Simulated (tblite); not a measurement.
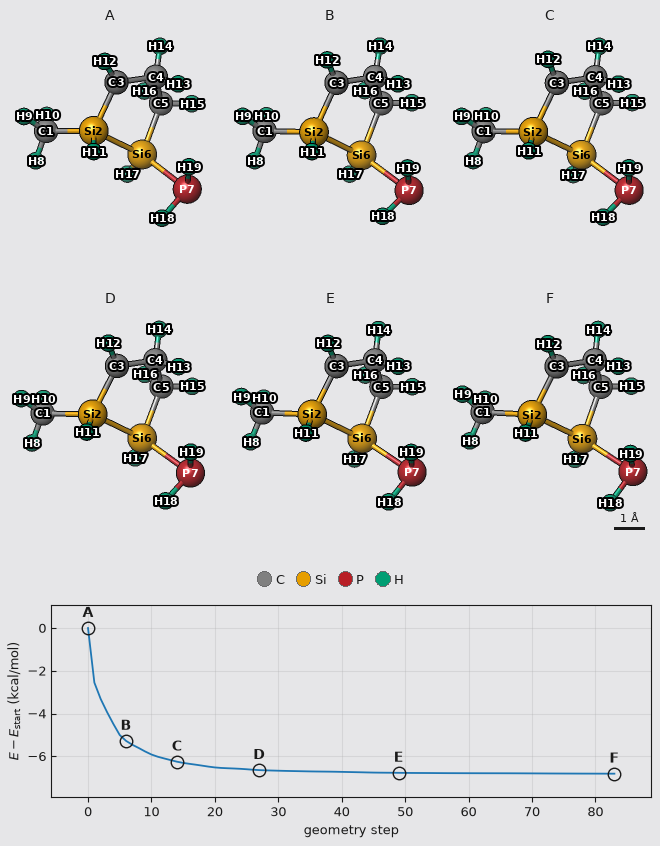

Frames of a relaxation of C4H12PSi2 (multiplicity 2), marked on the history of the run. The picture is a ball-and-stick view, seen face on.

All numbers below come from tblite 0.8.0, GFN2-xTB geometry optimisation, gas phase. 

Q: What happens along the run?

A: The atom that moves furthest after the best rigid fit is H18 (0.33 Å). By element the largest moves are H 0.33 Å, P 0.20 Å, C 0.13 Å, Si 0.12 Å. Some distances before and after: C1–Si2 1.832 → 1.909 Å, P7–H18 1.417 → 1.382 Å, C5–Si6 1.888 → 1.923 Å, Si6–P7 2.217 → 2.249 Å. Bond angles that change, for instance: P7–Si6–H17 112.9° → 103.9°, Si2–Si6–P7 112.5° → 120.3°, Si2–Si6–H17 115.1° → 122.8°. The energy falls by 6.81 kcal/mol in 83 geometry steps. From step 0 to 6: H12 moves most (0.11 Å), energy −5.28 kcal/mol. From step 6 to 14: H17 moves most (0.12 Å), energy −0.97 kcal/mol. From step 14 to 27: H11 moves most (0.10 Å), energy −0.40 kcal/mol. From step 27 to 49: H18 moves most (0.12 Å), energy −0.13 kcal/mol. From step 49 to 83: H9 moves most (0.10 Å), energy −0.04 kcal/mol.

```tsv
step	E − E(0), kcal/mol
0	0.00
1	-2.55
2	-3.32
3	-3.93
4	-4.49
5	-5.01
6	-5.28
7	-5.46
8	-5.61
9	-5.78
10	-5.92
14	-6.25
18	-6.44
22	-6.56
25	-6.61
29	-6.67
33	-6.70
37	-6.72
41	-6.74
45	-6.76
48	-6.77
52	-6.78
56	-6.79
60	-6.79
64	-6.80
68	-6.80
71	-6.80
75	-6.81
79	-6.81
83	-6.81
```

Time and hardware: the GFN2-xTB geometry optimisation behind this (19 atoms in its input) took 0.78 s on one thread of Arm Neoverse V1, with a peak memory of 0.17 GiB. The host was shared with other jobs.
